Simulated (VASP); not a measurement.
# Bands of 2H-MoTe₂ monolayer along high-symmetry lines, by element

2H-MoTe₂ monolayer, with a = 3.538 Å in the plane. Calculated in VASP with the r²SCAN functional (a plane-wave cutoff of 350 eV and 12 × 12 × 1 k-points). The size of the dots shows how much of each state lies on each element, as shares of the weight projected on atoms.

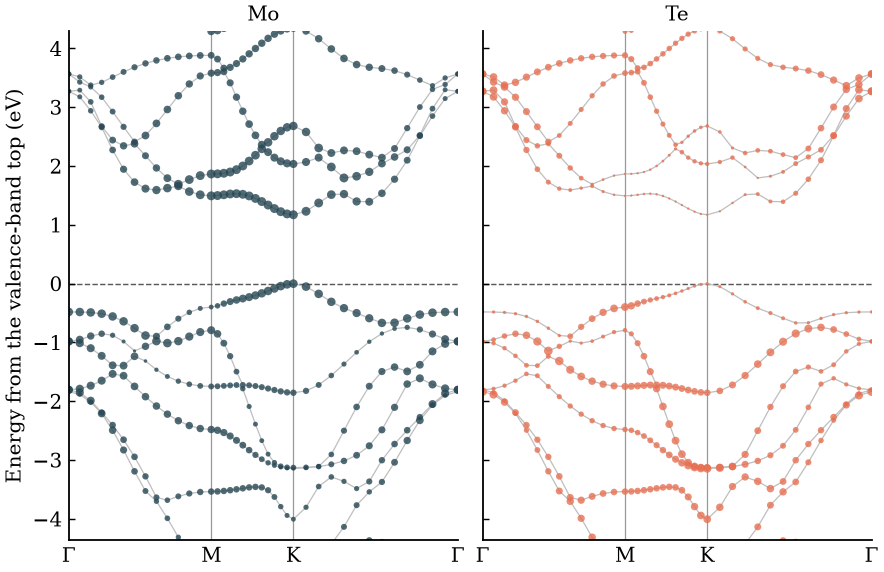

At the valence-band top, at K, 89 % of the weight lies on Mo and 11 % on Te. At the conduction-band bottom, at K, 94 % of the weight lies on Mo and 6 % on Te. Both band edges lie at K on this path. The smallest gap on the path, 1.17 eV, is a vertical one to within 0.01 eV. Spin–orbit coupling is left out.

The run (VASP, SCF and bands, r2SCAN+rVV10, Te2Mo, 3 atoms, k-mesh 12×12×1, cutoff 350 eV) took 84 s on 4 MPI ranks of AMD EPYC 7R43 (Zen 3), shared host.
